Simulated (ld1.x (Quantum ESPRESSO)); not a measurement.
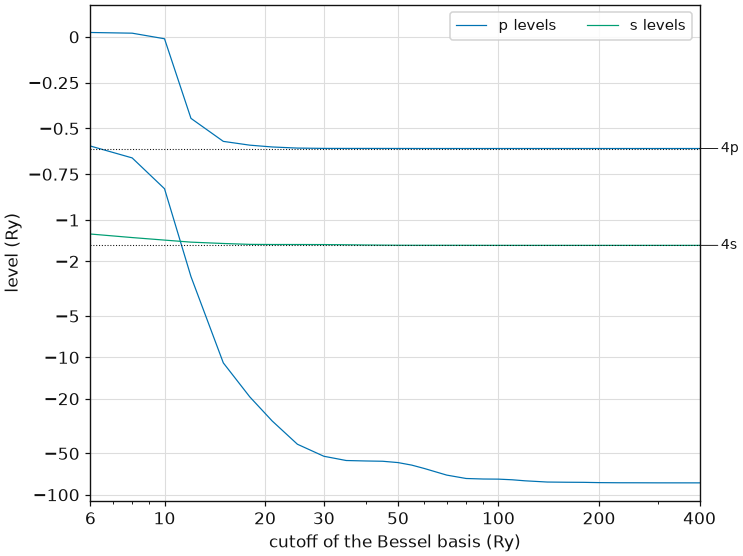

**Figure 1.** The pseudo-atom Hamiltonian at the reference potential is diagonalised in spherical Bessel functions (20 bohr box) up to the cutoff. Curves: the lowest levels of each channel that holds a bound state. Dotted lines: the all-electron valence levels.

- Ghost states: ghost state below the valence levels: p at -1115.2 eV. A ghost is a state of the pseudo-atom that lies below a valence level of its channel, or is bound in a channel without one, and matches no all-electron valence level; bound levels above the valence ones can be real empty states. In Ry: p -81.97.
- Onset of the ghost: the lowest p curve lies clearly below the lowest valence level of its channel from about 10 Ry on and ends at -81.97 Ry.
- All-electron valence levels: 4p: -0.61 Ry; 4s: -1.53 Ry.

**Br: pseudopotential generation**

System: bromine (Br, Z = 35), core [Ar] 3d10, reference valence 4s1 4p6, valence charge 7.
Method: TM potential, BLYP, scalar-relativistic, made with ld1.x (Quantum ESPRESSO) 7.5.

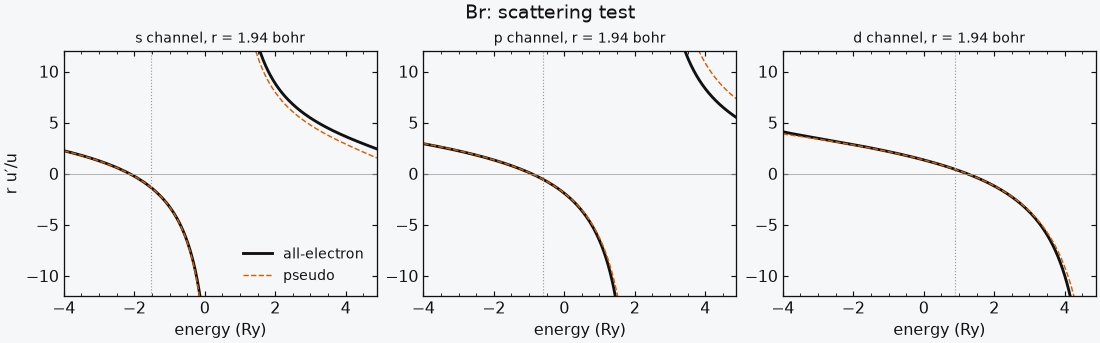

**Figure 2.** Logarithmic derivatives r u′/u at the test radius against energy, all-electron atom (solid) and pseudo-atom (dashed). Here u = r R(r). The dotted line marks the reference energy of the channel.

- Poles, where the radial function vanishes at the test radius: s: all-electron at 0.5 Ry, pseudo at 0.5 Ry; p: all-electron at 2.3 Ry, pseudo at 2.4 Ry; d: all-electron at no energy in the range, pseudo at no energy in the range.
- Ghost states: the plot shows none: pseudo and all-electron curves have the same branches in all channels drawn. The separate test gives: ghost state below the valence levels: p at -1115.2 eV. The bound ghosts lie below the range of the plot.
- Zeros of the logarithmic derivative: s: all-electron -2.1 Ry, pseudo -2.1 Ry; p: all-electron -0.9 Ry, pseudo -0.9 Ry; d: all-electron 1.2 Ry, pseudo 1.2 Ry.

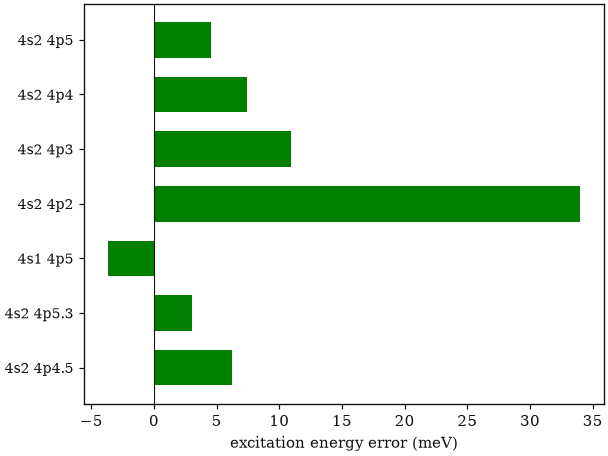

**Figure 3.** Errors, all-electron minus pseudo, of the energies of valence configurations relative to the unpolarised reference 4s1 4p6.

- Worst configuration: 4s2 4p2 (charge +3): the error is +34 meV on an all-electron energy of +56.47 eV relative to the reference, or 0.06 %.
- Errors in meV: 4s2 4p5: +4.5; 4s2 4p4: +7.4; 4s2 4p3: +11; 4s2 4p2: +34; 4s1 4p5: -3.7; 4s2 4p5.3: +3.1; 4s2 4p4.5: +6.2. The potential isn't sound: its ghost test gives ghost state below the valence levels: p at -1115.2 eV.

These pictures come from the run below.

**Input file**
```
 &input
   title='Br', zed=35., rel=1, dft='BLYP', iswitch=3,
   config='[Ar] 3d10 4s1 4p6 4d-2',
   nld=3, rlderiv=1.95, eminld=-4.0, emaxld=5.0, deld=0.02
 /
 &inputp
   pseudotype=2, tm=.true., lloc=0,
   nlcc=.false.,
   file_pseudopw='Br.UPF', file_wfcaegen='ae.wfc', file_wfcncgen='nc.wfc', file_beta='beta', file_chi='chi'
 /
3
4P  2  1   6.00   0.00  1.70  1.70  0.0
4D  3  2  -2.00   0.89  1.80  1.80  0.0
4S  1  0   1.00   0.00  1.25  1.25  0.0
 &test
   configts(1)='4s1 4p6'
 /
```

**Input of the test run**
```
 &input
   title='Br', zed=35., rel=1, dft='BLYP', iswitch=2,
   config='[Ar] 3d10 4s1 4p6 4d-2'
 /
 &test
   file_pseudo='Br.UPF', nconf=8,
   configts(1)='4s1 4p6',
   configts(2)='4s2 4p5',
   configts(3)='4s2 4p4',
   configts(4)='4s2 4p3',
   configts(5)='4s2 4p2',
   configts(6)='4s1 4p5',
   configts(7)='4s2 4p5.3',
   configts(8)='4s2 4p4.5'
 /
```

Command:
```bash
ld1.x < Br.in > Br.out
```

**Output**
```
     Program LD1 v.7.5
     --------------------------- All-electron run ----------------------------

     Br
     scalar relativistic calculation

     atomic number is 35.00
     dft =BLYP   lsd =0 sic =0 latt =0  beta=0.20 tr2=1.0E-14
     Exchange-correlation= BLYP
                           (   1   3   1   3   0   0   0)
     mesh =1213 r(mesh) =  98.95369 a.u. xmin = -7.00 dx = 0.01250
     1 Ry =  13.60569312 eV, c = 137.03599908

     n l     nl                  e(Ry)          e(Ha)          e(eV)
     1 0     1S 1( 2.00)      -979.2079      -489.6040    -13322.8024
     2 0     2S 1( 2.00)      -127.5148       -63.7574     -1734.9268
     2 1     2P 1( 6.00)      -112.4999       -56.2499     -1530.6389
     3 0     3S 1( 2.00)       -17.5870        -8.7935      -239.2828
     3 1     3P 1( 6.00)       -12.8483        -6.4242      -174.8102
     3 2     3D 1(10.00)        -5.0076        -2.5038       -68.1317
     4 0     4S 1( 1.00)        -1.5306        -0.7653       -20.8247
     4 1     4P 1( 6.00)        -0.6098        -0.3049        -8.2974

     final scf error:  3.9E-15 reached in  29 iterations

     Etot =   -5212.792157 Ry,   -2606.396078 Ha,  -70923.650401 eV

     Ekin =    5325.806781 Ry,    2662.903391 Ha,   72461.292697 eV
     Encl =  -12565.494506 Ry,   -6282.747253 Ha, -170962.262192 eV
     Eh   =    2211.831605 Ry,    1105.915803 Ha,   30093.502061 eV
     Exc  =    -184.936037 Ry,     -92.468019 Ha,   -2516.182967 eV

     normalization and overlap integrals

     s(1S/1S) =  1.000000  <r> =   0.0427  <r2> =    0.0025  r(max) =   0.0279
     s(2S/2S) =  1.000000  <r> =   0.1896  <r2> =    0.0424  r(max) =   0.1584
     s(2P/2P) =  1.000000  <r> =   0.1654  <r2> =    0.0335  r(max) =   0.1280
     s(3S/3S) =  1.000000  <r> =   0.5516  <r2> =    0.3500  r(max) =   0.4817
     s(3P/3P) =  1.000000  <r> =   0.5642  <r2> =    0.3729  r(max) =   0.4817
     s(3D/3D) =  1.000000  <r> =   0.5900  <r2> =    0.4319  r(max) =   0.4305
     s(4S/4S) =  1.000000  <r> =   1.6566  <r2> =    3.1511  r(max) =   1.4115
     s(4P/4P) =  1.000000  <r> =   2.0744  <r2> =    5.0812  r(max) =   1.6399

     ------------------------ End of All-electron run ------------------------

     --------------------- Generating NC pseudopotential ---------------------

      Generating local pot.: lloc=0, matching radius rcloc =   1.2500

      Wfc   4P  rcut= 1.681  Using Troullier-Martins method

      Wfc   4D  rcut= 1.812  Using Troullier-Martins method

     ------------------- End of pseudopotential generation -------------------

     --------------------------- All-electron run ----------------------------

     Br
     scalar relativistic calculation

     atomic number is 35.00
     dft =BLYP   lsd =0 sic =0 latt =0  beta=0.20 tr2=1.0E-14
     Exchange-correlation= BLYP
                           (   1   3   1   3   0   0   0)
     mesh =1213 r(mesh) =  98.95369 a.u. xmin = -7.00 dx = 0.01250
     1 Ry =  13.60569312 eV, c = 137.03599908

     n l     nl                  e(Ry)          e(Ha)          e(eV)
     1 0     1S 1( 2.00)      -979.2079      -489.6040    -13322.8024
     2 0     2S 1( 2.00)      -127.5148       -63.7574     -1734.9268
     2 1     2P 1( 6.00)      -112.4999       -56.2499     -1530.6389
     3 0     3S 1( 2.00)       -17.5870        -8.7935      -239.2828
     3 1     3P 1( 6.00)       -12.8483        -6.4242      -174.8102
     3 2     3D 1(10.00)        -5.0076        -2.5038       -68.1317
     4 0     4S 1( 1.00)        -1.5306        -0.7653       -20.8247
     4 1     4P 1( 6.00)        -0.6098        -0.3049        -8.2974

     final scf error:  3.9E-15 reached in  29 iterations

     Etot =   -5212.792157 Ry,   -2606.396078 Ha,  -70923.650401 eV

     Ekin =    5325.806781 Ry,    2662.903391 Ha,   72461.292697 eV
     Encl =  -12565.494506 Ry,   -6282.747253 Ha, -170962.262192 eV
     Eh   =    2211.831605 Ry,    1105.915803 Ha,   30093.502061 eV
     Exc  =    -184.936037 Ry,     -92.468019 Ha,   -2516.182967 eV

     normalization and overlap integrals

     s(1S/1S) =  1.000000  <r> =   0.0427  <r2> =    0.0025  r(max) =   0.0279
     s(2S/2S) =  1.000000  <r> =   0.1896  <r2> =    0.0424  r(max) =   0.1584
     s(2P/2P) =  1.000000  <r> =   0.1654  <r2> =    0.0335  r(max) =   0.1280
     s(3S/3S) =  1.000000  <r> =   0.5516  <r2> =    0.3500  r(max) =   0.4817
     s(3P/3P) =  1.000000  <r> =   0.5642  <r2> =    0.3729  r(max) =   0.4817
     s(3D/3D) =  1.000000  <r> =   0.5900  <r2> =    0.4319  r(max) =   0.4305
     s(4S/4S) =  1.000000  <r> =   1.6566  <r2> =    3.1511  r(max) =   1.4115
     s(4P/4P) =  1.000000  <r> =   2.0744  <r2> =    5.0812  r(max) =   1.6399

     ------------------------ End of All-electron run ------------------------

     Computing logarithmic derivative in   1.94142
     Message from routine run_pseudo:
     Warning: convergence not achieved
     Computing logarithmic derivative in   1.94142
     Computing the partial wave expansion
       no projector for channel:   0
     R is outside the sphere for l=    1 j= 0.00
     R is outside the sphere for l=    2 j= 0.00

     ---------------------- Testing the pseudopotential ----------------------

     Br
     scalar relativistic calculation

     atomic number is 35.00   valence charge is  7.00
     dft =BLYP   lsd =0 sic =0 latt =0  beta=0.20 tr2=1.0E-14
     mesh =1213 r(mesh) =  98.95369 xmin = -7.00 dx = 0.01250

     n l     nl             e AE (Ry)        e PS (Ry)    De AE-PS (Ry)
     1 0     4S   1( 1.00)       -1.53059       -1.53059        0.00001
     2 1     4P   1( 6.00)       -0.60985       -0.60985        0.00000

     eps = 2.2E-11  iter =201

     Etot =   -5212.792157 Ry,   -2606.396078 Ha,  -70923.650401 eV
     Etotps =   -25.766829 Ry,     -12.883414 Ha,    -350.575563 eV

     Ekin =       9.124612 Ry,       4.562306 Ha,     124.146670 eV
     Encl =     -51.973838 Ry,     -25.986919 Ha,    -707.140094 eV
     Ehrt =      22.003503 Ry,      11.001752 Ha,     299.372916 eV
     Ecxc =      -4.893279 Ry,      -2.446640 Ha,     -66.576456 eV
     Epseu=      -0.027827 Ry,      -0.013913 Ha,      -0.378599 eV

     ---------------------- End of pseudopotential test ----------------------
```

**Output of the test run (extracts)**
```
     ---------------------- Testing the pseudopotential ----------------------

     Br
     scalar relativistic calculation

     atomic number is 35.00   valence charge is  7.00
     dft =BLYP   lsd =0 sic =0 latt =0  beta=0.20 tr2=1.0E-14
     mesh =1213 r(mesh) =  98.95369 xmin = -7.00 dx = 0.01250

     n l     nl             e AE (Ry)        e PS (Ry)    De AE-PS (Ry)
     1 0     4S   1( 1.00)       -1.53059       -1.53059        0.00001
     2 1     4P   1( 6.00)       -0.60985       -0.60985        0.00000

     eps = 3.1E-10  iter =201

     Etot =   -5212.792157 Ry,   -2606.396078 Ha,  -70923.650401 eV
     Etotps =   -25.766829 Ry,     -12.883414 Ha,    -350.575563 eV

     Ekin =       9.124612 Ry,       4.562306 Ha,     124.146670 eV
     Encl =     -51.973838 Ry,     -25.986919 Ha,    -707.140094 eV
     Ehrt =      22.003503 Ry,      11.001752 Ha,     299.372916 eV
     Ecxc =      -4.893279 Ry,      -2.446640 Ha,     -66.576456 eV
     Epseu=      -0.027827 Ry,      -0.013913 Ha,      -0.378599 eV

     ---------------------- End of pseudopotential test ----------------------

     ---------------------- Testing the pseudopotential ----------------------

     Br
     scalar relativistic calculation

     atomic number is 35.00   valence charge is  7.00
     dft =BLYP   lsd =0 sic =0 latt =0  beta=0.20 tr2=1.0E-14
     mesh =1213 r(mesh) =  98.95369 xmin = -7.00 dx = 0.01250

     n l     nl             e AE (Ry)        e PS (Ry)    De AE-PS (Ry)
     1 0     4S   1( 2.00)       -1.47221       -1.47234        0.00013
     2 1     4P   1( 5.00)       -0.56664       -0.56622       -0.00042

     eps = 4.1E-10  iter =201

     Etot =   -5213.705353 Ry,   -2606.852676 Ha,  -70936.075060 eV
     Etotps =   -26.680358 Ry,     -13.340179 Ha,    -363.004764 eV
     dEtot_ae =      -0.913196 Ry
     dEtot_ps =      -0.913529 Ry,   Delta E=       0.000334 Ry

     Ekin =       8.475345 Ry,       4.237673 Ha,     115.312949 eV
     Encl =     -52.517559 Ry,     -26.258779 Ha,    -714.537791 eV
     Ehrt =      22.350986 Ry,      11.175493 Ha,     304.100656 eV
     Ecxc =      -4.965375 Ry,      -2.482687 Ha,     -67.557367 eV
     Epseu=      -0.023756 Ry,      -0.011878 Ha,      -0.323212 eV

     ---------------------- End of pseudopotential test ----------------------

     ---------------------- Testing the pseudopotential ----------------------

     Br
     scalar relativistic calculation

     atomic number is 35.00   valence charge is  7.00
     dft =BLYP   lsd =0 sic =0 latt =0  beta=0.20 tr2=1.0E-14
     mesh =1213 r(mesh) =  98.95369 xmin = -7.00 dx = 0.01250

     n l     nl             e AE (Ry)        e PS (Ry)    De AE-PS (Ry)
     1 0     4S   1( 2.00)       -2.22540       -2.22607        0.00067
     2 1     4P   1( 4.00)       -1.27283       -1.27246       -0.00037

     eps = 1.5E-10  iter =201

     Etot =   -5212.793958 Ry,   -2606.396979 Ha,  -70923.674908 eV
     Etotps =   -25.769176 Ry,     -12.884588 Ha,    -350.607494 eV
     dEtot_ae =      -0.001801 Ry
     dEtot_ps =      -0.002347 Ry,   Delta E=       0.000546 Ry

     Ekin =       7.925048 Ry,       3.962524 Ha,     107.825773 eV
     Encl =     -46.824383 Ry,     -23.412192 Ha,    -637.078186 eV
     Ehrt =      17.487216 Ry,       8.743608 Ha,     237.925694 eV
     Ecxc =      -4.337998 Ry,      -2.168999 Ha,     -59.021465 eV
     Epseu=      -0.019059 Ry,      -0.009529 Ha,      -0.259310 eV

     ---------------------- End of pseudopotential test ----------------------

     ---------------------- Testing the pseudopotential ----------------------

     Br
     scalar relativistic calculation

     atomic number is 35.00   valence charge is  7.00
     dft =BLYP   lsd =0 sic =0 latt =0  beta=0.20 tr2=1.0E-14
     mesh =1213 r(mesh) =  98.95369 xmin = -7.00 dx = 0.01250

     n l     nl             e AE (Ry)        e PS (Ry)    De AE-PS (Ry)
     1 0     4S   1( 2.00)       -3.06749       -3.06828        0.00080
     2 1     4P   1( 3.00)       -2.06507       -2.06413       -0.00094

     eps = 6.0E-10  iter =201

     Etot =   -5211.131620 Ry,   -2605.565810 Ha,  -70901.057646 eV
     Etotps =   -24.107097 Ry,     -12.053549 Ha,    -327.993770 eV
     dEtot_ae =       1.660537 Ry
     dEtot_ps =       1.659731 Ry,   Delta E=       0.000806 Ry

     Ekin =       7.049467 Ry,       3.524734 Ha,      95.912889 eV
     Encl =     -40.344106 Ry,     -20.172053 Ha,    -548.909525 eV
     Ehrt =      12.827311 Ry,       6.413656 Ha,     174.524457 eV
     Ecxc =      -3.626347 Ry,      -1.813174 Ha,     -49.338967 eV
     Epseu=      -0.013423 Ry,      -0.006711 Ha,      -0.182624 eV

     ---------------------- End of pseudopotential test ----------------------

     ---------------------- Testing the pseudopotential ----------------------

     Br
     scalar relativistic calculation

     atomic number is 35.00   valence charge is  7.00
     dft =BLYP   lsd =0 sic =0 latt =0  beta=0.20 tr2=1.0E-14
     mesh =1213 r(mesh) =  98.95369 xmin = -7.00 dx = 0.01250

     n l     nl             e AE (Ry)        e PS (Ry)    De AE-PS (Ry)
     1 0     4S   1( 2.00)       -3.97965       -3.97854       -0.00111
     2 1     4P   1( 2.00)       -2.92633       -2.92242       -0.00391

     eps = 9.0E-11  iter =201

     Etot =   -5208.641566 Ry,   -2604.320783 Ha,  -70867.178738 eV
     Etotps =   -21.618737 Ry,     -10.809368 Ha,    -294.137897 eV
     dEtot_ae =       4.150591 Ry
     dEtot_ps =       4.148092 Ry,   Delta E=       0.002499 Ry

     Ekin =       5.851907 Ry,       2.925954 Ha,      79.619254 eV
     Encl =     -33.239082 Ry,     -16.619541 Ha,    -452.240756 eV
     Ehrt =       8.641710 Ry,       4.320855 Ha,     117.576457 eV
     Ecxc =      -2.865466 Ry,      -1.432733 Ha,     -38.986645 eV
     Epseu=      -0.007806 Ry,      -0.003903 Ha,      -0.106206 eV

     ---------------------- End of pseudopotential test ----------------------

     ---------------------- Testing the pseudopotential ----------------------

     Br
     scalar relativistic calculation

     atomic number is 35.00   valence charge is  7.00
     dft =BLYP   lsd =0 sic =0 latt =0  beta=0.20 tr2=1.0E-14
     mesh =1213 r(mesh) =  98.95369 xmin = -7.00 dx = 0.01250

     n l     nl             e AE (Ry)        e PS (Ry)    De AE-PS (Ry)
     1 0     4S   1( 1.00)       -2.28596       -2.28668        0.00072
     2 1     4P   1( 5.00)       -1.32056       -1.32077        0.00021

     eps = 4.1E-10  iter =201

     Etot =   -5211.834948 Ry,   -2605.917474 Ha,  -70910.626906 eV
     Etotps =   -24.809349 Ry,     -12.404674 Ha,    -337.548389 eV
     dEtot_ae =       0.957209 Ry
     dEtot_ps =       0.957480 Ry,   Delta E=      -0.000270 Ry

     Ekin =       8.602665 Ry,       4.301333 Ha,     117.045225 eV
     Encl =     -46.284298 Ry,     -23.142149 Ha,    -629.729951 eV
     Ehrt =      17.157387 Ry,       8.578694 Ha,     233.438144 eV
     Ecxc =      -4.262055 Ry,      -2.131027 Ha,     -57.988210 eV
     Epseu=      -0.023049 Ry,      -0.011524 Ha,      -0.313597 eV

     ---------------------- End of pseudopotential test ----------------------

     ---------------------- Testing the pseudopotential ----------------------

     Br
     scalar relativistic calculation

     atomic number is 35.00   valence charge is  7.00
     dft =BLYP   lsd =0 sic =0 latt =0  beta=0.20 tr2=1.0E-14
     mesh =1213 r(mesh) =  98.95369 xmin = -7.00 dx = 0.01250

     n l     nl             e AE (Ry)        e PS (Ry)    De AE-PS (Ry)
     1 0     4S   1( 2.00)       -1.26844       -1.26845        0.00001
     2 1     4P   1( 5.30)       -0.37584       -0.37542       -0.00042

     eps = 6.4E-11  iter =201

     Etot =   -5213.846427 Ry,   -2606.923214 Ha,  -70937.994478 eV
     Etotps =   -26.821324 Ry,     -13.410662 Ha,    -364.922707 eV
     dEtot_ae =      -1.054270 Ry
     dEtot_ps =      -1.054496 Ry,   Delta E=       0.000225 Ry

     Ekin =       8.576437 Ry,       4.288219 Ha,     116.688375 eV
     Encl =     -54.032975 Ry,     -27.016487 Ha,    -735.156076 eV
     Ehrt =      23.789954 Ry,      11.894977 Ha,     323.678820 eV
     Ecxc =      -5.129900 Ry,      -2.564950 Ha,     -69.795842 eV
     Epseu=      -0.024841 Ry,      -0.012421 Ha,      -0.337984 eV

     ---------------------- End of pseudopotential test ----------------------

     ---------------------- Testing the pseudopotential ----------------------

     Br
     scalar relativistic calculation

     atomic number is 35.00   valence charge is  7.00
     dft =BLYP   lsd =0 sic =0 latt =0  beta=0.20 tr2=1.0E-14
     mesh =1213 r(mesh) =  98.95369 xmin = -7.00 dx = 0.01250

     n l     nl             e AE (Ry)        e PS (Ry)    De AE-PS (Ry)
     1 0     4S   1( 2.00)       -1.83602       -1.83641        0.00039
     2 1     4P   1( 4.50)       -0.90748       -0.90711       -0.00038

     eps = 2.5E-10  iter =201

     Etot =   -5213.338002 Ry,   -2606.669001 Ha,  -70931.077001 eV
     Etotps =   -26.313129 Ry,     -13.156565 Ha,    -358.008363 eV
     dEtot_ae =      -0.545845 Ry
     dEtot_ps =      -0.546301 Ry,   Delta E=       0.000456 Ry

     Ekin =       8.241073 Ry,       4.120536 Ha,     112.125508 eV
     Encl =     -49.783181 Ry,     -24.891591 Ha,    -677.334686 eV
     Ehrt =      19.915457 Ry,       9.957728 Ha,     270.963594 eV
     Ecxc =      -4.664894 Ry,      -2.332447 Ha,     -63.469112 eV
     Epseu=      -0.021584 Ry,      -0.010792 Ha,      -0.293667 eV

     ---------------------- End of pseudopotential test ----------------------
```

**Results in brief**

- outcome: generated, with a ghost state
- cutoffs needed: 45 Ry and 90 Ry (the cutoffs, on a coarse ladder, from which the occupation-weighted sum of valence levels, in a spherical-Bessel basis at the reference potential, stays within 10 and 1 mRy of its value at 400 Ry); ghost states and empty shells don't enter this sum
- ghost test: ghost state below the valence levels: p at -1115.2 eV (spherical-Bessel basis up to 400 Ry, 20 bohr box)
- largest excitation error: +34 meV (all-electron minus pseudo) for 4s2 4p2, out of 7 test configurations
- range over which the phases arctan(r u′/u) at the test radius agree within 0.05 rad (a looser test near the poles than one of phase shifts): s: up to about 3.7 Ry; p: over the whole range computed; d: over the whole range computed
- hardware: 1 CPU thread, shared host
- wall time: 3.8 s

**Remarks**

The potential has a bound ghost state, so it can't be used as it stands. Warnings of the program, in the generation or the tests: convergence not achieved.
